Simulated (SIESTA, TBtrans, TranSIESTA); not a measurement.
# Transport through two Pd(111) faces with their outer planes 4.3 Å apart, part 4 of 5

Wanted: T(E) and the current-voltage curve of two Pd(111) faces with their outer planes 4.3 Å apart. The current runs along the third cell vector; the first and last atoms are layers of the leads.

SIESTA 5.4.2, TranSIESTA 5.4.2 and TBtrans 5.4.2; PBE, numerical atomic orbitals (SZP), PseudoDojo norm-conserving files converted to PSML; Green functions with half-infinite leads (the session's first sound run).

So far, conductance (G₀): step 4 (transmission at zero bias, case first run) 0.134. Also open channels of the lead: step 4 1.37.

In doubt: a PseudoDojo file used here is known to give poor structures and forces, which bears on pressures, cells, forces and phonons.

## Step 8: Transmission and current under bias, bias 0.2 V

This step: PBE, numerical atomic orbitals (SZP), PseudoDojo norm-conserving files converted to PSML; open system by non-equilibrium Green functions (TBtrans 5.4.2).

TBT.fdf

```
TS.Voltage 0.2 eV
%block TBT.k
  18 0 0 0.0
  0 18 0 0.0
  0 0 1 0.0
%endblock TBT.k
%block TBT.Contour.line
  from -1.02 eV to 1.02 eV
  delta 0.04 eV
  method mid-rule
%endblock TBT.Contour.line
TBT.T.Bulk true
TBT.DOS.Gf true
TBT.T.Eig 0
TBT.Elecs.Eta 0.0001 eV
%include DEV.fdf
```

Command:

```console
$ OMP_NUM_THREADS=1 mpirun -n 4 tbtrans TBT.fdf > main.tbt0.2.out
```

The program printed:

```text
[set-up: chosen lines alone; mixer, timer, moment and ruler lines and repeats of a warning are left out throughout]
                           *  WELCOME TO TBtrans  *
reinit: Reading from file TBT.fdf
reinit: System Label: DEV
tbt: Number of transport k-points = 164
tbt: Electronic temperature (reference)             =  300.0000 K
tbt: Voltage                                        =    0.2000 Volts
tbt:           >> Electrodes <<
tbt: >> Left
tbt:   Chemical shift                               =    0.100000 eV
[...]
tbt:   Chemical shift                               =   -0.100000 eV
tbt:   Electronic temperature                       =  300.000000 K
tbt:   Electrode self-energy imaginary Eta          =  0.1000E-03 eV
ts:              >> TBtrans contour <<
 Left principal cell is perfect!
 Right principal cell is perfect!
Region (6): [A]-device
  [ 4 -- 9 ]
  [ 1 -- 3 ]
  [ 4 -- 6 ]
  [ 10 -- 12 ]
  [ 7 -- 9 ]
Region (4): [TRI] device region
tbt: [memory] sum of electrode and sparse: 2.813 MB
tbt: Estimated file size of DEV.TBT.nc: 5.082 MB
[...]
Currents (ensure entire Fermi function window):
Left -> Right, V [V] / I [A]: 0.200000     V / 0.976125E-06 A
Left -> Right, V [V] / P [W]: 0.200000     V / -.106068E-06 W
```

The job ended after 20 s (4 MPI ranks of Arm Neoverse V1, shared host; peak memory 0.18 GiB).

One spin; bias 0.2 V. Table of transmission by energy, zero at the mean Fermi level:

```
energy (eV)  transmission
     -1.000         0.144
     -0.880         0.171
     -0.800         0.161
     -0.680         0.213
     -0.600         0.189
     -0.400         0.182
     -0.240         0.179
     -0.200         0.163
      0.000         0.123
      0.200         0.103
      0.400         0.106
      0.600         0.110
      0.800         0.120
      1.000         0.132
```

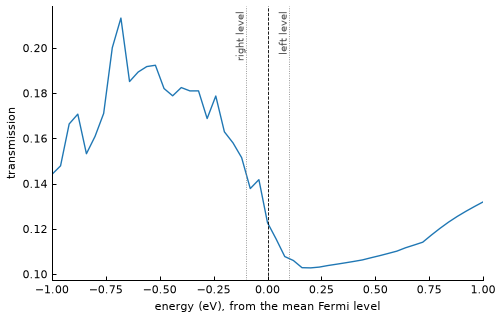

Transmission against energy.

The current is 1.95 μA for both spins, so I/V is 0.126 G0. TBtrans prints one spin, half of that. By hand: Landauer's sum over the window from -0.1 to 0.1 eV: T at five even points is 0.145, 0.141, 0.123, 0.114, 0.107, Simpson's rule gives a mean of 0.126, and I ≈ 77.48 µS × 0.126 × 0.2 V = 1.95 μA, with sharp Fermi edges.

## Step 9: The open system under bias, bias 0.4 V

This step: PBE, numerical atomic orbitals (SZP), PseudoDojo norm-conserving files converted to PSML; open system by non-equilibrium Green functions (TranSIESTA 5.4.2).

The bias moves on to 0.4 V from the last converged density.

DEV.fdf

```
SystemLabel DEV
NumberOfAtoms 12
NumberOfSpecies 1
%block ChemicalSpeciesLabel
  1 46 Pd
%endblock ChemicalSpeciesLabel
LatticeConstant 1.0 Ang
%block LatticeVectors
  2.786001 0.000000 0.000000
  1.393000 2.412747 0.000000
  0.000000 0.000000 29.322361
%endblock LatticeVectors
AtomicCoordinatesFormat Ang
%block AtomicCoordinatesAndAtomicSpecies
  0.000000 0.000000 1.137380 1
  1.393000 0.804249 3.412140 1
  2.786001 1.608498 5.686900 1
  0.000000 0.000000 7.961660 1
  1.393000 0.804249 10.236420 1
  2.786001 1.608498 12.511180 1
  0.000000 0.000000 16.811180 1
  1.393000 0.804249 19.085940 1
  2.786001 1.608498 21.360700 1
  0.000000 0.000000 23.635461 1
  1.393000 0.804249 25.910221 1
  2.786001 1.608498 28.184981 1
%endblock AtomicCoordinatesAndAtomicSpecies
XC.Functional GGA
XC.Authors PBE
PAO.BasisSize SZP
PAO.EnergyShift 0.01 Ry
PAO.SplitNorm 0.15
Mesh.Cutoff 300 Ry
ElectronicTemperature 300 K
Spin non-polarized
MaxSCFIterations 120
SCF.MustConverge true
SCF.DM.Tolerance 0.002
SCF.H.Tolerance 0.03 eV
TS.SCF.DM.Tolerance 0.0001
TS.SCF.H.Tolerance 3.675e-04 Ry
SCF.Mixer.Method Pulay
SCF.Mixer.Weight 0.05
SCF.Mixer.History 4
WriteMullikenPop 1
%block kgrid.MonkhorstPack
  10 0 0 0.0
  0 10 0 0.0
  0 0 2 0.0
%endblock kgrid.MonkhorstPack
%block TS.Elecs
  Left
  Right
%endblock TS.Elecs
%block TS.Elec.Left
  HS ELEC.TSHS
  DM-init bulk
  chemical-potential Left
  semi-inf-direction -A3
  electrode-position 1
  bulk true
  Eta 0.0001 eV
  Out-of-core true
  tbt.Out-of-core false
%endblock TS.Elec.Left
%block TS.Elec.Right
  HS ELEC.TSHS
  DM-init bulk
  chemical-potential Right
  semi-inf-direction +A3
  electrode-position end -1
  bulk true
  Eta 0.0001 eV
  Out-of-core true
  tbt.Out-of-core false
%endblock TS.Elec.Right
%block TS.ChemPots
  Left
  Right
%endblock TS.ChemPots
%block TS.ChemPot.Left
  mu V/2
  contour.eq
    begin
      C-Left
      T-Left
    end
%endblock TS.ChemPot.Left
%block TS.Contour.C-Left
  part circle
  from -110.0 eV + V/2 to -10 kT + V/2
  points 40
  method g-legendre
%endblock TS.Contour.C-Left
%block TS.Contour.T-Left
  part tail
  from prev to inf
  points 10
  method g-fermi
%endblock TS.Contour.T-Left
%block TS.ChemPot.Right
  mu -V/2
  contour.eq
    begin
      C-Right
      T-Right
    end
%endblock TS.ChemPot.Right
%block TS.Contour.C-Right
  part circle
  from -110.0 eV - V/2 to -10 kT - V/2
  points 40
  method g-legendre
%endblock TS.Contour.C-Right
%block TS.Contour.T-Right
  part tail
  from prev to inf
  points 10
  method g-fermi
%endblock TS.Contour.T-Right
TS.Elecs.Neglect.Principal true
TS.Contours.Eq.Pole 2.5 eV
%block TS.Contours.nEq
  neq
%endblock TS.Contours.nEq
%block TS.Contour.nEq.neq
  part line
  from -|V|/2 - 5 kT to |V|/2 + 5 kT
  delta 0.02 eV
  method mid-rule
%endblock TS.Contour.nEq.neq
Diag.ParallelOverK true
SaveElectrostaticPotential true
DM.UseSaveDM true
SolutionMethod transiesta
TS.Voltage 0.4 eV
TS.SCF.dQ.Converge false
TS.Contours.nEq.Eta 0.005 eV
```

Command:

```console
$ OMP_NUM_THREADS=1 mpirun -n 4 siesta DEV.fdf > main.scf0.4.out
```

The program printed:

```text
[...]
initatomlists: Number of atoms, orbitals, and projectors:     12   156   216
siesta: k-grid: Number of k-points = 116
ts: Voltage                                         =    0.4000 Volts
Attempting to read DM, EDM from TSDE file... Succeeded...
InitMesh: MESH = 30 x 30 x 320 = 288000
[...]
iscf     Eharris(eV)        E_KS(eV)     FreeEng(eV)     dDmax    Ef(eV) dHmax(eV)
[...]
ts-scf:   92   -51784.030491   -51784.028647   -51784.028647  0.000024 -6.401259  0.008482
ts-q:   107.735    53.737     0.264    53.737     0.264 -0.184E-03
[...]
ts-scf:   94   -51784.028289   -51784.029982   -51784.029982  0.000034 -6.401259  0.008266
ts-q:   107.735    53.737     0.264    53.737     0.264 -0.206E-03
ts-scf:   95   -51784.028739   -51784.029368   -51784.029368  0.000051 -6.401259  0.003338
[...]
SCF Convergence by DM+H criterion
max |DM_out - DM_in|         :     0.0000508446
max |H_out - H_in|      (eV) :     0.0033377219
     Q(TS) - Q(dev)          :    -0.0002061488
SCF cycle converged after 95 iterations
Total charge                  [Q]  :    215.99979
Excess charge                [dQ]  : -2.06149E-04
siesta:         Total =  -44225.048236
siesta:         Fermi =      -6.401259
Job completed
```

Run time: 6.3 min. Hardware: 4 MPI ranks; peak memory 0.8 GiB.

Electrostatic, planar mean. Table of potential energy less that at 0 V, bias 0.4 V by z:

```
z (Å)  potential energy less that at 0 V, bias 0.4 V (eV)
  0.0                                               0.200
  2.5                                               0.200
  5.0                                               0.199
  7.5                                               0.195
 10.0                                               0.192
 12.5                                               0.198
 15.0                                             -0.0551
 17.5                                              -0.185
 20.0                                              -0.189
 22.5                                              -0.198
 25.0                                              -0.200
 27.5                                              -0.201
```

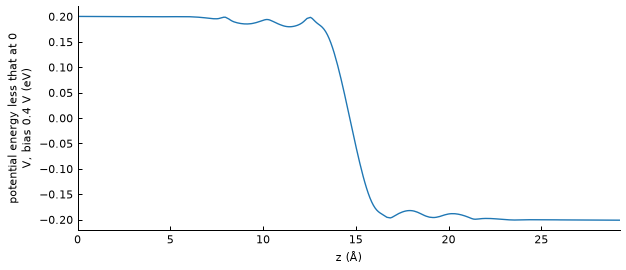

Potential energy less that at 0 V, bias 0.4 V, plotted against z.

The open region is not held to a fixed charge; it ends 2.1e-4 electron under neutrality, which is small. Between means over 1.5 Å inside either lead (below z = 12.5 and above 16.8 Å) the potential energy changes by 92.8 % of the bias.

## Step 10: Transmission and current under bias, bias 0.4 V

This step: PBE, numerical atomic orbitals (SZP), PseudoDojo norm-conserving files converted to PSML; open system by non-equilibrium Green functions (TBtrans 5.4.2).

Changes to TBT.fdf since step 8:

```diff
@@ -1,2 +1,2 @@
-TS.Voltage 0.2 eV
+TS.Voltage 0.4 eV
 %block TBT.k
```

Command:

```console
$ OMP_NUM_THREADS=1 mpirun -n 4 tbtrans TBT.fdf > main.tbt0.4.out
```

The program printed:

```text
[set-up: chosen lines alone; mixer, timer, moment and ruler lines and repeats of a warning are left out throughout]
                           *  WELCOME TO TBtrans  *
reinit: Reading from file TBT.fdf
reinit: System Label: DEV
tbt: Number of transport k-points = 164
tbt: Electronic temperature (reference)             =  300.0000 K
tbt: Voltage                                        =    0.4000 Volts
tbt:           >> Electrodes <<
tbt: >> Left
tbt:   Chemical shift                               =    0.200000 eV
[...]
tbt:   Chemical shift                               =   -0.200000 eV
tbt:   Electronic temperature                       =  300.000000 K
tbt:   Electrode self-energy imaginary Eta          =  0.1000E-03 eV
ts:              >> TBtrans contour <<
 Left principal cell is perfect!
 Right principal cell is perfect!
Region (6): [A]-device
  [ 4 -- 9 ]
  [ 1 -- 3 ]
  [ 4 -- 6 ]
  [ 10 -- 12 ]
  [ 7 -- 9 ]
Region (4): [TRI] device region
tbt: [memory] sum of electrode and sparse: 2.813 MB
tbt: Estimated file size of DEV.TBT.nc: 5.082 MB
[...]
Currents (ensure entire Fermi function window):
Left -> Right, V [V] / I [A]: 0.400000     V / 0.185013E-05 A
Left -> Right, V [V] / P [W]: 0.400000     V / -.393612E-06 W
```

Run time: 20 s. Hardware: 4 MPI ranks; peak memory 0.19 GiB.

One spin; bias 0.4 V. The transmission by energy, zero at the mean Fermi level:

```
energy (eV)  transmission
     -1.000         0.173
     -0.960         0.183
     -0.880         0.177
     -0.760         0.153
     -0.640         0.163
     -0.600         0.198
     -0.520         0.176
     -0.440         0.202
     -0.400         0.188
     -0.280         0.158
     -0.160         0.131
     -0.040         0.122
      0.000         0.115
      0.040         0.113
      0.160         0.104
      0.280         0.104
      0.400         0.106
      0.520         0.108
      0.640         0.112
      0.760         0.116
      0.880         0.123
      1.000         0.131
```

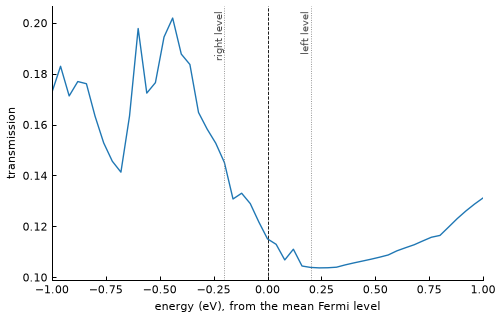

Transmission against energy.

The current is 3.70 μA for both spins, so I/V is 0.119 G0. TBtrans prints one spin, half of that. By hand: Landauer's sum over the window from -0.2 to 0.2 eV: T at five even points is 0.145, 0.131, 0.115, 0.109, 0.104, Simpson's rule gives a mean of 0.120, and I ≈ 77.48 µS × 0.120 × 0.4 V = 3.72 μA, with sharp Fermi edges.

## Step 11: Comparing the runs

Results by setting:

```
bias (V)  current (A, both spins)
     0.1                  9.92e-7
     0.2                  1.95e-6
     0.4                  3.70e-6
```

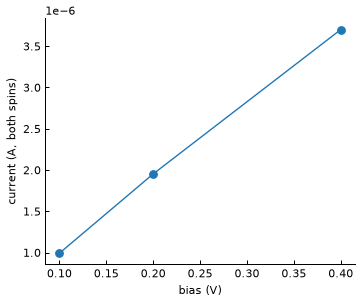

The series as plots.

The runs together. Table of transmission by energy, zero at the mean Fermi level:

```
energy (eV)    0.1    0.2    0.4
     -1.000  0.152  0.144  0.173
     -0.840  0.177  0.153  0.176
     -0.720  0.209  0.200  0.146
     -0.680  0.197  0.213  0.141
     -0.600  0.208  0.189  0.198
     -0.520  0.184  0.192  0.176
     -0.400  0.175  0.182  0.188
     -0.240  0.183  0.179  0.153
     -0.200  0.185  0.163  0.145
     -0.120  0.166  0.151  0.133
     -0.080  0.146  0.138  0.129
      0.000  0.126  0.123  0.115
      0.080  0.113  0.108  0.107
      0.240  0.103  0.103  0.104
      0.400  0.105  0.106  0.106
      0.520  0.108  0.108  0.108
      0.680  0.113  0.113  0.113
      0.840  0.124  0.123  0.120
      1.000  0.132  0.132  0.131
```

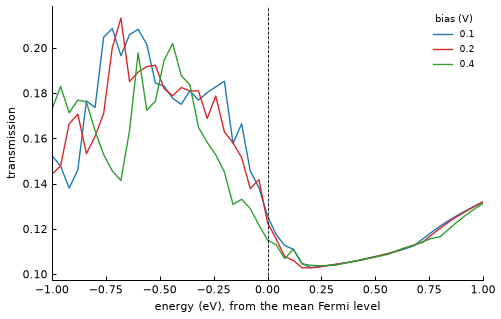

Transmission against energy.

## Step 12: Self-consistent junction under bias, bias 0.7 V

This step: PBE, numerical atomic orbitals (SZP), PseudoDojo norm-conserving files converted to PSML; open system by non-equilibrium Green functions (TranSIESTA 5.4.2).

The bias moves on to 0.7 V from the last converged density.

Changes to DEV.fdf since step 9:

```diff
@@ -135,3 +135,3 @@
 SolutionMethod transiesta
-TS.Voltage 0.4 eV
+TS.Voltage 0.7 eV
 TS.SCF.dQ.Converge false
```

Command:

```console
$ OMP_NUM_THREADS=1 mpirun -n 4 siesta DEV.fdf > main.scf0.7.out
```

The program printed:

```text
[set-up: chosen lines alone; mixer, timer, moment and ruler lines and repeats of a warning are left out throughout]
                           *  WELCOME TO SIESTA  *
reinit: Reading from file DEV.fdf
reinit: System Label: DEV
Semicore shell(s) with  8 electrons included in the valence for Pd
# WARNING: This information might be incomplete!
siesta: System type = bulk
initatomlists: Number of atoms, orbitals, and projectors:     12   156   216
redata: Spin configuration                          = none
redata: Mesh Cutoff                                 =   300.0000 Ry
redata: Max. number of SCF Iter                     =      120
Total number of electrons:   216.000000
siesta: k-grid: Number of k-points = 116
Electrode: Left has very few k-points in the semi-infinite direction, at least 20 is recommended.
ts: Voltage                                         =    0.7000 Volts
ts: Electronic temperature                          =  300.000000 K
ts: Solution method                                 =    BTD
ts:           >> Electrodes <<
ts: >> Left
ts:   Semi-infinite direction for electrode         = negative wrt. E3
ts:   Chemical shift                                =    0.350000 eV
ts:   Electronic temperature                        =  300.000000 K
ts:   Bulk H, S in electrode region                 =    T
ts: >> Right
ts:   Semi-infinite direction for electrode         = positive wrt. E3
ts:   Chemical shift                                =   -0.350000 eV
ts:   Electronic temperature                        =  300.000000 K
ts:   Bulk H, S in electrode region                 =    T
ts:            >> Residual contour <<
ts:    Number of poles                              =   16
ts:    Number of poles                              =   16
ts:          >> Equilibrium contour <<
ts:         >> non-Equilibrium contour <<
 Left principal cell is perfect!
 Right principal cell is perfect!
Attempting to read DM, EDM from TSDE file... Succeeded...
                     *  WELCOME TO TRANSIESTA  *
InitMesh: MESH = 30 x 30 x 320 = 288000
InitMesh: Mesh cutoff (required, used) =   300.000   329.158 Ry
[...]
transiesta: Charge distribution, target =    216.00000
Total charge                  [Q]  :    215.99983
Device                        [D]  :    107.73522
Left                          [E1] :    53.73661
Left                 / device [C1] :     0.26437
Right                         [E2] :    53.73661
Right                / device [C2] :     0.26363
Other                         [O]  :      0.26339
Excess charge                [dQ]  : -1.65726E-04
ts-q:         D        E1        C1        E2        C2         dQ
ts-q:   107.439    53.737     0.310    53.737     0.184 -0.330E+00
[...]
iscf     Eharris(eV)        E_KS(eV)     FreeEng(eV)     dDmax    Ef(eV) dHmax(eV)
ts-scf:    1   -51681.955577   -51750.037924   -51750.037924  0.088270 -6.401259 58.788524
ts-q:   156.107    53.737  -109.104    53.737     0.516 -0.607E+02
ts-scf:    2   301945.749302    58230.000130    58230.000130 41.824632 -6.401259**********
[... further lines left out ...]
ts-scf:  118   -51783.988179   -51783.993767   -51783.993767  0.000254 -6.401259  0.085628
ts-q:   107.735    53.737     0.264    53.737     0.263 -0.154E-02
ts-scf:  119   -51783.939706   -51783.967194   -51783.967194  0.000352 -6.401259  0.064857
ts-q:   107.736    53.737     0.264    53.737     0.263  0.399E-04
ts-scf:  120   -51783.998610   -51783.982517   -51783.982517  0.000301 -6.401259  0.060363
SCF_NOT_CONV: SCF did not converge in maximum number of steps (required).
[...]
Stopping Program from Node:    0
```

Elapsed: 8.6 min, on 4 MPI ranks; peak memory 0.8 GiB.

No converged result was reached; the numbers in the log don't describe the system.

Under bias the cycle did not settle; smaller steps in voltage or gentler mixing are the usual cure. The sweep ends here.

## Step 13: The I-V curve

This step: PBE, numerical atomic orbitals (SZP), PseudoDojo norm-conserving files converted to PSML; open system by non-equilibrium Green functions (SIESTA post-processed).

The currents of all voltages are gathered, beside the estimate that a fixed zero-bias T(E) would give.

Table of current through one cell, both spins by bias:

```
bias (V)  self-consistent (μA)  from the zero-bias transmission (μA)
   0.000                     0                                     0
   0.100                 0.992                                  1.05
   0.200                  1.95                                  2.12
   0.400                  3.70                                  4.33
```

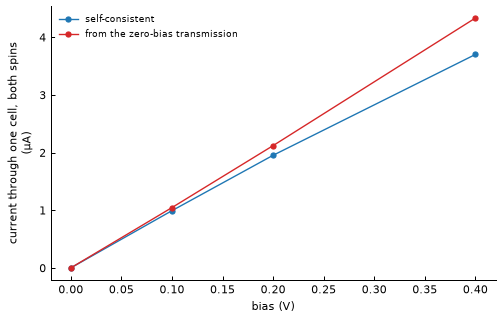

Current through one cell, both spins, plotted against bias.

[end of part 4 of 5]

[Logs are printed without paths, hosts, clocks, repeated set-up lines and the standing remarks that a program may print on its own settings, such as how far it seeks lower states.]

[Hosts, paths, dates, database ids (printed as entryN), source tags and the programs' standing remarks are cut or masked in the printed files.]

[The hand estimate by Mott's formula is printed only where it lies within 25 % of the full integral.]
